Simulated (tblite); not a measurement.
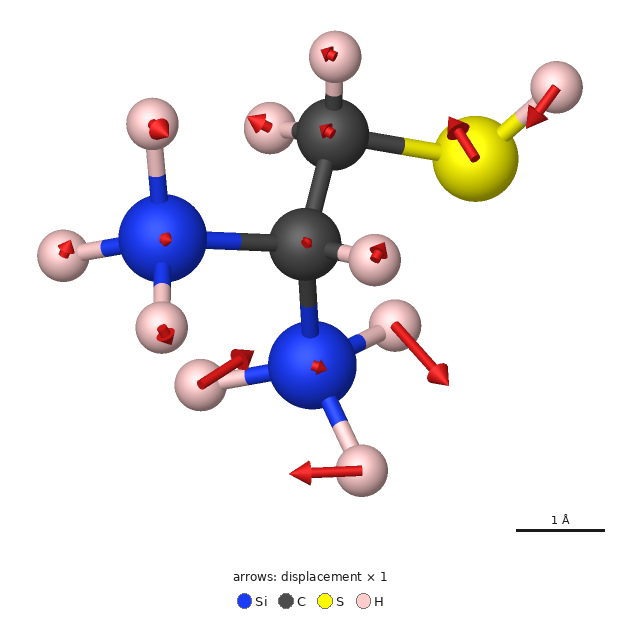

A relaxation of C₂H₁₀SSi₂. The starting structure is drawn; red arrows show the displacements, at their true length. The two geometries are superimposed by the best rigid fit.

The picture is a ball-and-stick view, seen at a tilt.

All numbers below come from GFN2-xTB geometry optimisation, gas phase in tblite 0.8.0. 

Atoms of which element are displaced furthest, and by how much?

Hydrogen: up to 1.15 Å, against 0.68 Å for sulfur.

What happened in the run?

After 132 geometry steps the energy has fallen by 0.646 eV. The largest move after the best rigid fit is that of an H atom, 1.15 Å. By element the largest moves are H 1.15 Å, S 0.68 Å, C 0.20 Å, Si 0.18 Å. Among the contacts that change: S–Si 3.032 → 3.297 Å, H–S 1.409 → 1.333 Å, C–Si 1.855 → 1.914 Å, C–H 1.117 → 1.090 Å. Bond angles that change, for instance: C–S–H 107.4° → 95.9°, C–C–S 105.8° → 113.3°, H–C–H 114.3° → 108.5°. Among other motions, groups turn about C–S by about 50°, C–Si by about 45°. The run took 1.6 s on 1 thread of Arm Neoverse N1 (shared host).
